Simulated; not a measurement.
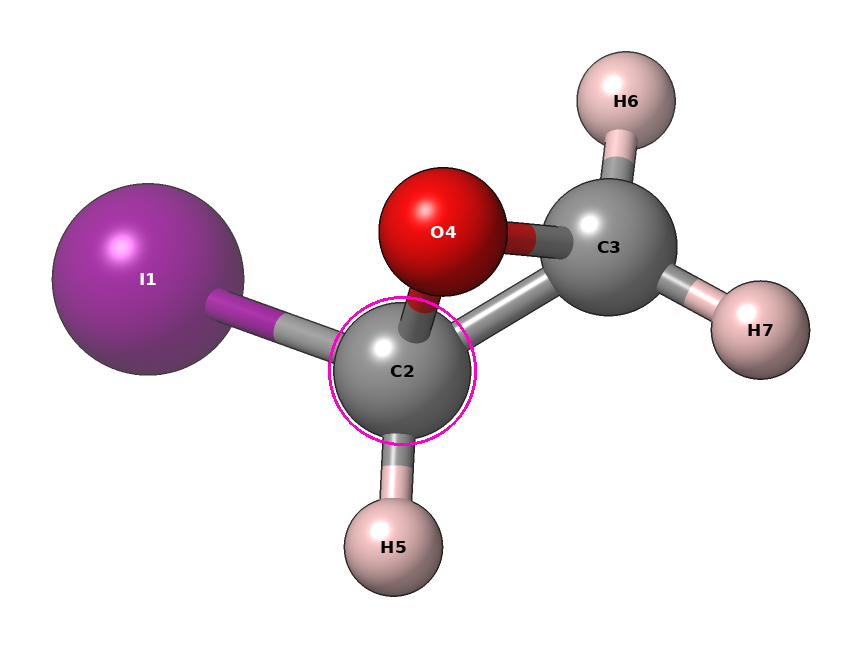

Distant atoms are faded towards the background colour. Circles mark the stereogenic atoms. Computed geometry: PBE0-D4/def2-TZVP optimisation.

Q: Assign CIP descriptors.

A: C2: S (priorities I1 > O4 > C3 > H5).

A run of the PBE0-D4/def2-TZVP relaxation behind this (7 atoms in its input) took 31 s of wall time on 2 threads of Arm Neoverse V1. The host was shared, and the program was a development build.
